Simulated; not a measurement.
## HfSi (model cell, started as wurtzite): heat capacity C_V against temperature, fitted and tested on a withheld row

System: HfSi (model cell, started as wurtzite), 2 Hf and 2 Si in the cell, space group P6_3/mmc. Cell as run: a = 4.545, b = 4.545, c = 5.194 Å, angles 90.0, 90.0, 120.0°, 4 atoms. From the study “Lattice dynamics of HfSi (model cell, started as wurtzite)”.

Method: DFT PBEsol, scalar-relativistic, plane waves, PAW. Settings shared by all rows: cutoff 420 eV, 10×10×8 k-mesh, 2×2×2 q-mesh, Methfessel-Paxton occupations, smearing width 0.15 eV. The program's warnings: phonon interpolation lacks quadrupole term. Spin-orbit coupling is left out, which can matter for the heavy elements here. The starting cell was built on a prototype and not taken from a measurement, so the phase need not exist. These are harmonic frequencies at zero temperature: anharmonic shifts, linewidths and thermal expansion are left out.

Harmonic thermodynamic functions per atom, from the density of states. Interpolated from a 2×2×2 q mesh.

Computed values, one withheld:

```
temperature (K)  heat capacity C_V (J/mol-atom/K)
              0                              0.00
             50                              7.36
            100                             13.06
            200                             19.80
            300                             22.33
            400                                 ?
            500                             23.93
            600                             24.23
            700                             24.41
            800                             24.53
            900                             24.62
           1000                             24.68
```

Q: Choose a law, fit it, and give the withheld heat capacity C_V (temperature = 400 K).

**Law.** At high temperature the harmonic heat capacity approaches 3R as C_V = 3R (1 − Θ²/20T² + b/T⁴), a parabola in 1/T², with Θ the second-moment Debye temperature. Only rows above 0.85 × 3R are used. In symbols, C_V = c0 + c1 w + c2 w², w = 10⁴/T², with heat capacity C_V in J/mol-atom/K.

**Fit.** Least squares on 7 rows gives c0 = 24.9372, c1 = -26.1903 and c2 = 24.5345.

```
temperature (K)         w  computed     fit  computed − fit
            300   0.11111     22.33  22.330           0.000
            500      0.04     23.93  23.929           0.001
            600  0.027778     24.23  24.229           0.001
            700  0.020408     24.41  24.413          -0.003
            800  0.015625     24.53  24.534          -0.004
            900  0.012346     24.62  24.618           0.002
           1000      0.01     24.68  24.678           0.002
```

The intercept, 24.94, stands against 3R = 24.94 J/(mol K). From the linear term, Θ = √(−20 × 10⁴ c1 / c0) = 458 K.

**Prediction.** At temperature = 400 K, w = 0.0625, so the law predicts 23.396 J/mol-atom/K. The computed value is 23.40 J/mol-atom/K, within one unit of its last digit of the prediction. The row lies between fitted rows, so this is an interpolation. The miss is of the size of the rounding of the printed values.

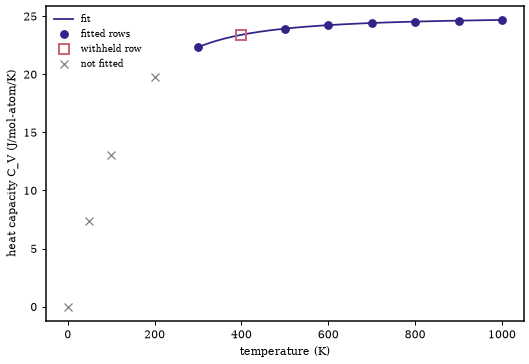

The rows, the fitted law and the withheld row.

Cost of the run (DFPT phonons, PBEsol, HfSi, 4 atoms, k-mesh 10×10×8, cutoff 420 eV, q-mesh 2×2×2): 5.4 min of wall time on 4 threads of Arm Neoverse V1, shared host.

[Logs are printed without paths, hosts, clocks, repeated set-up lines and the standing remarks that a program may print on its own settings, such as how far it seeks lower states.]

[Hosts, paths, dates, database ids (printed as entryN), source tags and the programs' standing remarks are cut or masked in the printed files.]
